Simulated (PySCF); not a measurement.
**Run report: C$_{2}$H$_{7}$Cl$_{2}$NSi$_{2}$, NMR shielding calculation**

- system: C$_{2}$H$_{7}$Cl$_{2}$NSi$_{2}$
- method: GIAO PBE0/pcSseg-1 NMR shielding, non-relativistic, gas phase (PySCF 2.14.0)

Some settings of this run were made unusual or wrong on purpose. The geometry comes from this level: GFN2-xTB. Figures and captions count atoms from 1; the log counts them from 0 in places.

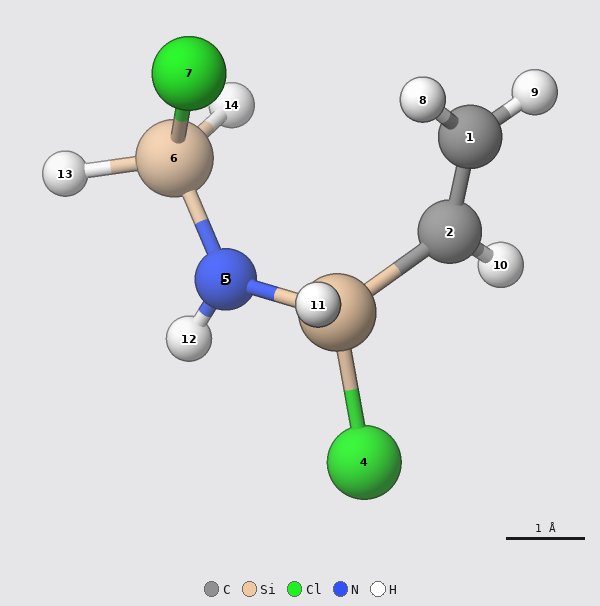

Figure 1. The structure as given in the input (ball-and-stick view, seen at a tilt; atoms are numbered from 1 in the order of the input).

## What the run reported

| quantity | value |
| --- | --- |
| outcome | converged |
| total energy | −1633.872896 hartree |
| HOMO | −7.77 eV |
| LUMO | −0.74 eV |
| dipole moment | 1.44 D |
| isotropic shielding, C | 41.4 to 43.5 ppm |
| isotropic shielding, Si | 361.1 to 373.8 ppm |
| isotropic shielding, Cl | 943.3 to 948.6 ppm |
| isotropic shielding, N | 222.9 ppm |
| isotropic shielding, H | 24.9 to 31.1 ppm |
| hardware | 1 CPU thread, shared host |
| wall time | 13 s |
| peak memory | 0.88 GiB |

Some settings of this run were drawn to be unusual or wrong; see grid = 0. It converged; results that depend on the unusual settings are not reference values.

## The input
```
{"job": {"xc": "PBE0", "basis": "pcSseg-1", "grid": 0, "kind": "nmr", "pop": false}, "charge": 0, "multiplicity": 1}
C      2.174751     0.078954     0.637819
C      1.562023    -0.274319    -0.481873
Si    -0.076245    -1.198532    -0.550200
Cl    -0.297428    -2.016909    -2.386110
N     -1.404032    -0.088408    -0.382799
Si    -1.640326     1.168894     0.780304
Cl    -1.046846     0.472433     2.561411
H      1.770185    -0.161202     1.607209
H      3.106344     0.624244     0.639463
H      2.025002    -0.006049    -1.425410
H     -0.186428    -2.254828     0.452354
H     -2.099198    -0.134413    -1.109916
H     -3.069910     1.452499     0.805780
H     -0.818569     2.337162     0.475731
```

The first line tells a small driver script what to run in PySCF; the rest is the geometry in Å.

Command:
```bash
OMP_NUM_THREADS=1 python <driver script> task.json out
```

## What the program printed
```
final grid: 14072 points
cycle   1  E = -1633.8040288318  dE =  7.011e-01  |g| = 5.464e-01  |ddm| = 3.508e+00
cycle   2  E = -1633.7771604651  dE =  2.687e-02  |g| = 6.593e-01  |ddm| = 1.060e+00
cycle   3  E = -1633.8710507859  dE = -9.389e-02  |g| = 8.793e-02  |ddm| = 6.187e-01
cycle   4  E = -1633.8727031671  dE = -1.652e-03  |g| = 2.898e-02  |ddm| = 1.140e-01
cycle   5  E = -1633.8728915323  dE = -1.884e-04  |g| = 4.284e-03  |ddm| = 2.880e-02
cycle   6  E = -1633.8728941948  dE = -2.662e-06  |g| = 2.903e-03  |ddm| = 5.977e-03
cycle   7  E = -1633.8728962152  dE = -2.020e-06  |g| = 7.666e-04  |ddm| = 2.642e-03
cycle   8  E = -1633.8728963623  dE = -1.471e-07  |g| = 1.012e-04  |ddm| = 6.509e-04
cycle   9  E = -1633.8728963645  dE = -2.155e-09  |g| = 2.978e-05  |ddm| = 1.421e-04
cycle  10  E = -1633.8728963647  dE = -2.392e-10  |g| = 8.879e-06  |ddm| = 4.295e-05
converged SCF energy = -1633.8728963647

GIAO shielding tensors (ppm)
atom      isotropic    diamagn.    paramagn.     s11        s22        s33       span
  0 C       41.375     254.971    -213.596    -85.494     39.040    170.578    256.072
  1 C       43.502     264.009    -220.507    -71.093     41.646    159.951    231.043
  2 Si     361.057     879.297    -518.239    343.455    360.220    379.496     36.041
  3 Cl     948.648    1148.628    -199.980    859.066    969.492   1017.387    158.321
  4 N      222.946     326.496    -103.550    174.243    231.073    263.522     89.279
  5 Si     373.768     879.090    -505.322    342.990    376.141    402.174     59.184
  6 Cl     943.306    1150.029    -206.723    850.564    952.645   1026.708    176.144
  7 H       25.254      32.651      -7.397     20.808     25.695     29.260      8.452
  8 H       24.946      29.392      -4.447     22.074     24.664     28.099      6.025
  9 H       25.320      31.613      -6.294     22.565     24.830     28.564      5.999
 10 H       25.933      29.125      -3.192     21.915     25.317     30.568      8.653
 11 H       31.139      31.725      -0.587     22.500     29.478     41.438     18.938
 12 H       26.399      27.690      -1.291     22.037     24.581     32.580     10.542
 13 H       26.150      29.683      -3.533     22.456     24.444     31.549      9.093
```

Hardware used: one thread of Intel Xeon at 2.8 GHz. The machine was shared with other jobs.
